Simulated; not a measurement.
## Single-point calculation of Zn3BiAs

System: Zn3BiAs (Pm-3m, 5 atoms in the cell).
Method: DFT LDA, scalar-relativistic, plane waves, PAW, no spin polarisation.

Figures and captions count atoms from 1; the log counts them from 0 in places.

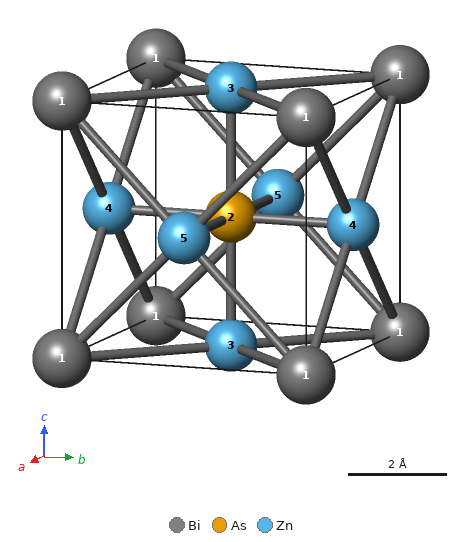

*The structure as given in the input (ball-and-stick view of the cell of the calculation, seen slightly off an axis; atoms are numbered from 1 in the order of the input).*

## The input
```yaml
crystal:
  lattice:
    - [5.3390475113, 0.0, 0.0]
    - [0.0, 5.3390475113, 0.0]
    - [0.0, 0.0, 5.3390475113]
  atoms:
    - { symbol: Bi, position: [0.0, 0.0, 0.0] }
    - { symbol: As, position: [0.5, 0.5, 0.5] }
    - { symbol: Zn, position: [0.5, 0.5, 0.0] }
    - { symbol: Zn, position: [0.5, 0.0, 0.5] }
    - { symbol: Zn, position: [0.0, 0.5, 0.5] }
basis:
  ecutwfc: 420
kpoints:
  mp_grid: { grid: [4, 4, 4] }
hamiltonian:
  xc: lda
scf:
  occupations: { method: gaussian, width: 0.05 }
output:
  forces: true
  stress: true
  eigenvalues: true
```

Command:
```bash
dft run input.yaml --threads 1 --pin off --max-ram 1228MiB --backend cpu --events-out ev --progress --plain --runs-dir out
```

## What the program printed
```
Engine: dft, aarch64-unknown-linux-gnu
Pseudopotentials: kind: paw
Pseudopotential: Bi, paw, valence charge 15, recommended cutoff 420 eV (normal), Bi.paw
Pseudopotential: As, paw, valence charge 15, recommended cutoff 420 eV (normal), As.paw
Pseudopotential: Zn, paw, valence charge 12, recommended cutoff 420 eV (normal), Zn.paw
Functional definition: SPW92
  exchange = slater_x
  correlation = pw_c
Crystal: 5 atoms, lattice volume = 152.192 Å³
Basis set: ecut = 420 eV, 2945 PW (Γ)
Bands: 40, of which v1, the nominal top of the filled ones, is band 33 counted from 1 (32 counted from 0)
Symmetry: 48 space group operations
Space group: Pm-3m (ITA 221), of the structure as read, at distance tolerance 5.3e-5 Å
k-points: 10 of 64
Non-local potential: Bi, projectors of the file, l = 0: 2, l = 1: 2, l = 2: 2, l = 3: 2
Non-local potential: As, projectors of the file, l = 0: 2, l = 1: 2, l = 2: 3, l = 3: 1
Non-local potential: Zn, projectors of the file, l = 0: 2, l = 1: 2, l = 2: 3, l = 3: 1
PAW form: soft (Blöchl's): semilocal exchange-correlation on the pseudo side does not see the compensation charge
PAW frozen core: Bi, regenerated for the run's functional, and the local potential with it (the file was generated under x = pbe(κ = 0.804, μ = 0.2195149727645171), c = pbe(β = 0.06672455060314922))
PAW frozen core: As, regenerated for the run's functional, and the local potential with it (the file was generated under x = pbe(κ = 0.804, μ = 0.2195149727645171), c = pbe(β = 0.06672455060314922))
PAW frozen core: Zn, regenerated for the run's functional, and the local potential with it (the file was generated under x = pbe(κ = 0.804, μ = 0.2195149727645171), c = pbe(β = 0.06672455060314922))
PAW one-centre angular grid: Bi, 590 points (default); XC on 64 Gauss nodes
PAW one-centre angular grid: As, 590 points (default); XC on 64 Gauss nodes
PAW one-centre angular grid: Zn, 590 points (default); XC on 64 Gauss nodes
Initial density: superposition of atomic densities (neutral atoms: chi_scale 0, normalization atom), corrected by the library's trained network
Initial wavefunctions: pseudopotential atomic-orbital guess
Functional: x = slater, c = lda
SCF iter   1: F=—  HF=-26594.391592 eV  |F-HF|=—  |Δ(HF+E_count)|=         —  Δρ=5.64e-3  dr2=2.40e-1  ethr=1.77e-3  ⟨swp⟩=6.9  Hψ=1752  notcnv=0  defer=1
preconditioner: auto → Kerker (q_TF=auto, 2.374 Å⁻¹)  [metal: Δε(μ)=0.019 eV  Ē_g=11.564 eV  σ=0.050 eV  W_gap=0.21  n_scr=32 (ndim 8)  ℏωp=22.5 eV  f_vac=0.000  D(μ)=16.22/eV (n_scr^D=202)]
SCF iter   2: F=—  HF=-26594.357850 eV  |F-HF|=—  |Δ(HF+E_count)|=   3.37e-2  Δρ=2.62e-3  dr2=4.35e-2  ethr=3.64e-4  ⟨swp⟩=2.1  Hψ=522  notcnv=0  defer=6
SCF iter   3: F=—  HF=-26594.350774 eV  |F-HF|=—  |Δ(HF+E_count)|=   7.08e-3  Δρ=1.30e-3  dr2=1.87e-3  ethr=6.59e-5  ⟨swp⟩=3.0  Hψ=718  notcnv=0  defer=8
SCF iter   4: F=—  HF=-26594.350021 eV  |F-HF|=—  |Δ(HF+E_count)|=   7.53e-4  Δρ=5.55e-4  dr2=5.09e-4  ethr=2.84e-6  ⟨swp⟩=2.0  Hψ=697  notcnv=0  defer=8
SCF iter   5: F=—  HF=-26594.349909 eV  |F-HF|=—  |Δ(HF+E_count)|=   1.12e-4  Δρ=2.76e-4  dr2=2.50e-4  ethr=7.72e-7  ⟨swp⟩=2.0  Hψ=659  notcnv=0  defer=8
SCF iter   6: F=—  HF=-26594.349859 eV  |F-HF|=—  |Δ(HF+E_count)|=   5.01e-5  Δρ=1.09e-4  dr2=5.92e-5  ethr=3.79e-7  ⟨swp⟩=2.0  Hψ=694  notcnv=0  defer=8
SCF iter   7: F=—  HF=-26594.349830 eV  |F-HF|=—  |Δ(HF+E_count)|=   2.85e-5  Δρ=7.88e-5  dr2=3.57e-5  ethr=8.96e-8  ⟨swp⟩=1.8  Hψ=411  notcnv=0  defer=8
SCF iter   8: F=—  HF=-26594.349827 eV  |F-HF|=—  |Δ(HF+E_count)|=   3.09e-6  Δρ=1.81e-5  dr2=9.27e-7  ethr=5.41e-8  ⟨swp⟩=1.7  Hψ=401  notcnv=0  defer=8
SCF iter   9: F=—  HF=-26594.349827 eV  |F-HF|=—  |Δ(HF+E_count)|=   3.47e-8  Δρ=7.38e-6  dr2=2.78e-7  ethr=1.40e-9  ⟨swp⟩=1.8  Hψ=403  notcnv=0  defer=8
SCF iter  10: F=-26594.349827 eV  HF=-26594.349827 eV  |F-HF|=8.35e-9  |Δ(HF+E_count)|=   1.51e-8  Δρ=2.05e-6  dr2=1.77e-8  ethr=1.52e-10  ⟨swp⟩=8.4  Hψ=1584  notcnv=0
SCF 1 converged in 10 iterations: F = -26594.349827 eV  dr2 = 1.77e-8
  greatest PAW one-centre occupation: 0.999 electrons in one spin orbital (limit 2), on the As atom at site 1 (counted from 0), in its partial waves of l = 2
```

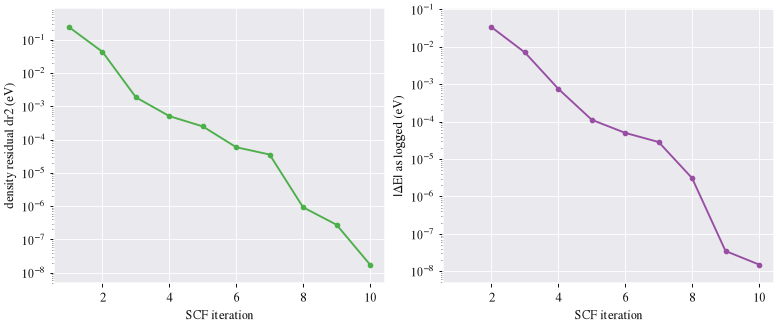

*Convergence of the self-consistent field: density residual dr2 and size of the energy change against the SCF iteration.*

The residual falls at every step.

```
SCF converged after 10 iterations
Free energy (F): -26594.349827 eV
Harris-Foulkes:  -26594.349827 eV  (|F-HF|=8.35e-9)
Internal energy: -26594.325312 eV  (E = F + TS)
E sigma→0 (E₀):  -26594.337570 eV
Entropy (-TS):   -0.024515 eV (-4.903 meV/atom)
Fermi energy:    5.192315 eV
--- Per-component energies (eV) ---
  E_band       = -515.616309
  E_kinetic    = 788.236251
  E_local      = -9793.628882  (includes V_loc(G=0)·N_el)
  E_nonlocal   = 1748.701350
  E_hartree    = 4185.544096
  E_xc         = -624.879521
  E_vxc        = -370.252288  (∫ρ·V_xc dr)
  E_paw        = -17376.912828  (= ΣΔE_a)
  E_vpaw       = -1259.764830  (= ΣTr[D̂ρ^β])
  E_aug_tail   = -0.001658  (compensation charges beyond the density's cutoff)
  E_ewald      = -5528.125889
  E_core_change = 6.741769  (= ΣΔE_core)
  E_smearing   = -0.024515  (= −TS)
  E_closure    = -0.000000  (closes the sum)
  Σ components = -26594.349827   (vs F -26594.349827, Δ=0.00e0)
--- Forces (eV/Å), atoms counted from 1 ---
  atom   1  Bi    -0.00000000     0.00000000    -0.00000000
  atom   2  As    -0.00000000    -0.00000000     0.00000000
  atom   3  Zn    -0.00000000    -0.00000000    -0.00000000
  atom   4  Zn     0.00000000    -0.00000000     0.00000000
  atom   5  Zn     0.00000000     0.00000000     0.00000000
  max |Σ_I F_I| component: 4.65e-29 eV/Å
--- Stress (GPa, compression-positive) ---
       -9.001060      -0.000000       0.000000
        0.000000      -9.001060       0.000000
        0.000000      -0.000000      -9.001060
  P = ⅓ Tr σ = -9.0011 GPa (-90.011 kbar)
--- Band table (eV; the first three rows and the last of 10) ---
  k-point 0: bands = ["-30.7183", "-30.7183", "-30.7106", "-30.7106", "-30.7106", "-16.8559", "-16.8559", "-16.8559", "-16.8543", "-16.8543", "-6.2720", "-4.6507", "-1.8505", "-1.8505", "-1.8505", "-1.7884", "-1.7884", "-1.7736", "-1.7736", "-1.7281", "-1.7281", "-1.7281", "-1.6736", "-1.6690", "-1.6690", "-1.6690", "-1.4111", "2.1617", "2.1617", "2.1617", "3.5049", "3.5218", "3.5218", "5.3465", "5.3465", "5.3465", "9.6092", "9.6092", "9.6092", "11.4019"]
  k-point 1: bands = ["-30.7183", "-30.7182", "-30.7106", "-30.7106", "-30.7106", "-16.8560", "-16.8560", "-16.8559", "-16.8543", "-16.8539", "-6.1658", "-4.6567", "-1.8743", "-1.8467", "-1.8334", "-1.8334", "-1.7879", "-1.7715", "-1.7593", "-1.7345", "-1.7345", "-1.7317", "-1.7024", "-1.7024", "-1.6842", "-1.6690", "-1.5077", "1.2057", "2.3434", "2.3434", "2.7722", "3.6167", "5.1895", "5.1895", "5.4878", "6.4259", "8.4718", "9.0173", "9.0173", "10.2435"]
  k-point 2: bands = ["-30.7183", "-30.7181", "-30.7106", "-30.7106", "-30.7106", "-16.8561", "-16.8561", "-16.8559", "-16.8543", "-16.8534", "-6.0441", "-4.6777", "-1.9990", "-1.8427", "-1.7874", "-1.7860", "-1.7860", "-1.7798", "-1.7798", "-1.7703", "-1.7380", "-1.7355", "-1.7267", "-1.7267", "-1.7018", "-1.6690", "-1.5800", "0.8030", "2.3016", "2.5601", "2.5601", "3.7242", "4.9565", "4.9565", "7.2469", "7.8083", "8.2123", "9.1588", "9.1588", "9.1837"]
  k-point 9: bands = ["-30.7180", "-30.7180", "-30.7106", "-30.7106", "-30.7106", "-16.8564", "-16.8564", "-16.8564", "-16.8528", "-16.8528", "-5.6612", "-4.5438", "-2.0979", "-2.0979", "-2.0979", "-1.7768", "-1.7768", "-1.7768", "-1.7612", "-1.7612", "-1.7612", "-1.7182", "-1.7136", "-1.7136", "-1.6771", "-1.6771", "-1.6771", "1.0069", "1.0069", "1.0069", "3.4140", "3.4140", "3.4140", "8.4576", "8.4576", "8.4576", "9.7500", "9.7500", "9.7500", "10.0939"]
```

## Summary

| quantity | value |
| --- | --- |
| outcome | converged |
| space group (tolerance 0.01 Å) | Pm-3m (221) |
| electrons treated | 66 |
| free energy | −26594.3498 eV |
| Fermi energy | 5.192 eV |
| gap on the k-point mesh | none (metallic) |
| pressure | −9.00 GPa |
| largest force (length of the vector) | under 0.001 eV/Å |
| hardware | 1 thread of an Arm (aarch64) CPU, shared host |
| wall time | 8.9 s |
| peak memory | 0.43 GiB |

## Remarks

Spin–orbit coupling is left out, which matters for Bi. The cell is under a tension of 9.0 GPa at this level, so it is not at its equilibrium volume.
